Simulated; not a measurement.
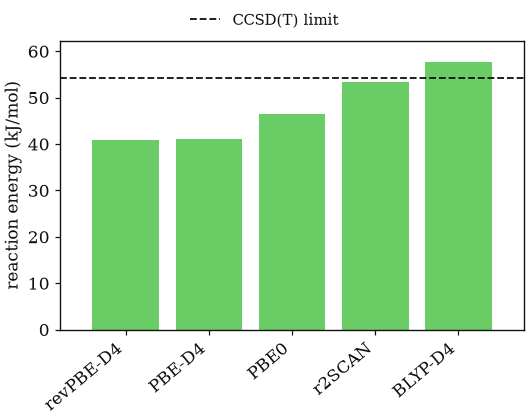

Electronic reaction energy of Si₂H₅O₂Cl (O[SiH2]O[SiH2]Cl) + GeH₄S ([SH][GeH3]) → GeSiH₅SCl (Cl[SiH2][S][GeH3]) + SiH₄O₂ (O[SiH2]O) (SMILES in brackets) at several levels (functionals in def2-TZVPP unless a basis is named), isolated molecules at PBE0-D4 triple-zeta geometries, minima by their frequencies, no zero-point or thermal terms. The line is frozen-core CCSD(T) at the basis limit (MP2 extrapolated from triple and quadruple zeta, plus CCSD(T) less MP2 in a smaller set). No dispersion term is added to PBE0 and r2SCAN.

Q: What range do the values span, the line included?

A: From 40.9 kJ/mol (revPBE-D4) to 57.7 kJ/mol (BLYP-D4).

Q: Give the values.

A:
```
        level  kJ/mol  less CCSD(T) limit
    revPBE-D4    40.9               −13.3
       PBE-D4    41.2               −13.1
         PBE0    46.4                −7.8
       r2SCAN    53.3                −0.9
      BLYP-D4    57.7                 3.4
CCSD(T) limit    54.2                 0.0
```

Known limits of this run: no scalar relativity up to krypton; outer-core shells are correlated without core-valence functions, which makes the correlated values less sure; one conformer of each flexible molecule.
